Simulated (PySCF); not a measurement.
# CHSe (SMILES [CH]=[Se]): UB3LYP/STO-3G

What is the vertical ionisation energy of CHSe at UB3LYP/STO-3G? 

Program for the calculation: PySCF 2.14.0.

16 further runs of the same task are left out: 6 that didn't finish, 10 set aside as unsound or not needed.

## Step 1: The system as given

CHSe: 3 atoms, total charge 0, spin state doublet. As SMILES, `[CH]=[Se]`. Geometry: a GFN2-xTB relaxation, a rough one for these elements and not checked as a minimum.

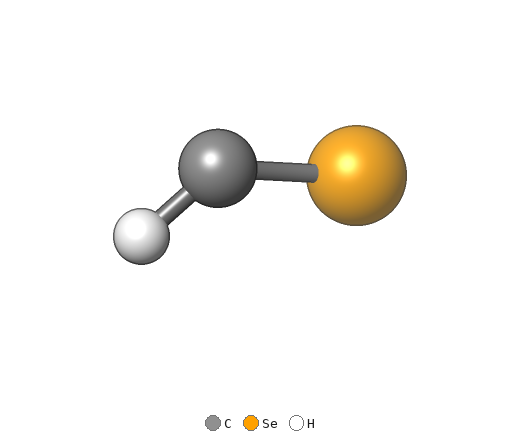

Viewed from a chosen angle; carbon grey, selenium orange, hydrogen white.

## Step 2: A single-point energy at UB3LYP/STO-3G

Contents of start.xyz:

```xyz
3

C     -0.361730     0.176040    -0.175970
Se     1.050190     0.631980     0.644060
H     -0.688460    -0.808020    -0.468090
```

Contents of calc.py:

```python
from pyscf import gto, dft

mol = gto.M(
    atom='start.xyz',
    basis='sto-3g',
    verbose=3,
    spin=1,
    charge=0,
    max_memory=1860,
)

calc0 = dft.UKS(mol)
calc0.xc = 'b3lyp'
calc0.grids.level = 5
calc0.conv_tol = 1e-10
calc0.kernel()
if not calc0.converged:
    calc0 = calc0.newton().run(calc0.mo_coeff, calc0.mo_occ)

energy = calc0.e_tot
print('Final energy', energy)
```

Run with:

```
OMP_NUM_THREADS=1 python calc.py
```

Output:

```text
WARN: HOMO -0.285992667533027 >= LUMO -0.285992667533025

converged SCF energy = -2412.98105621402  <S^2> = 0.76083171  2S+1 = 2.0108025
Final energy -2412.9810562140196
```

Wall time 4.8 s (1 thread of Arm Neoverse V1, shared host); peak memory 0.21 GiB.

## Step 3: The singlet cation

Contents of run.py:

```python
from pyscf import gto, dft

mol = gto.M(
    atom='''
C       -0.361730       0.176040      -0.175970
Se       1.050190       0.631980       0.644060
H       -0.688460      -0.808020      -0.468090
''',
    spin=0,
    verbose=4,
    max_memory=1860,
    basis='sto-3g',
    charge=1,
)

mf = dft.RKS(mol, xc='b3lyp')
mf.conv_tol = 1e-10
mf.grids.level = 5
mf.kernel()
if not mf.converged:
    mf = mf.newton().run(mf.mo_coeff, mf.mo_occ)

e_final = mf.e_tot
print(f'total energy: {e_final:.8f} hartree')
```

Run with:

```
OMP_NUM_THREADS=1 python run.py
```

Output:

```text
PySCF version 2.14.0

[INPUT] num. atoms = 3
[INPUT] num. electrons = 40
[INPUT] charge = 1
[INPUT] spin (= nelec alpha-beta = 2S) = 0
[INPUT] symmetry False subgroup None
[INPUT] Mole.unit = angstrom
[INPUT] Symbol           X                Y                Z      unit          X                Y                Z       unit  Magmom
[INPUT]  1 C     -0.361730000000   0.176040000000  -0.175970000000 AA   -0.683570631039   0.332667386968  -0.332535106140 Bohr   0.0
[INPUT]  2 Se     1.050190000000   0.631980000000   0.644060000000 AA    1.984571478757   1.194269116203   1.217097007787 Bohr   0.0
[INPUT]  3 H     -0.688460000000  -0.808020000000  -0.468090000000 AA   -1.301000847718  -1.526936503171  -0.884561901648 Bohr   0.0

nuclear repulsion = 73.7761240118511
number of shells = 12
number of NR pGTOs = 72
number of NR cGTOs = 24
basis = sto-3g
ecp = {}

[... 57 lines left out ...]
converged SCF energy = -2412.73456238055
total energy: -2412.73456238 hartree
```

Wall time 3.6 s (1 thread of Arm Neoverse V1, shared host); peak memory 0.2 GiB.

## Step 4: Results

Level: UB3LYP/STO-3G.

| quantity | value |
| --- | --- |
| doublet CHSe: total energy | -2412.98106 Eh |
| doublet CHSe: dipole moment | 0.90 D |
| doublet CHSe: HOMO energy (highest over α and β) | -2.97 eV |
| doublet CHSe: LUMO energy (lowest over α and β) | 0.19 eV |
| doublet CHSe: ⟨S²⟩ | 0.761 |
| singlet cation: total energy | -2412.73456 Eh |
| singlet cation: HOMO energy | -15.56 eV |
| singlet cation: LUMO energy | -10.26 eV |
| singlet cation: HOMO–LUMO gap | 5.30 eV |
| vertical ionisation energy (to the singlet cation) | 6.707 eV |

The vertical ionisation energy comes to 6.71 eV (647 kJ/mol). Only the singlet of the ionised species was computed; a triplet could lie lower. In a minimal basis such a difference can be off by several eV, whatever the method.
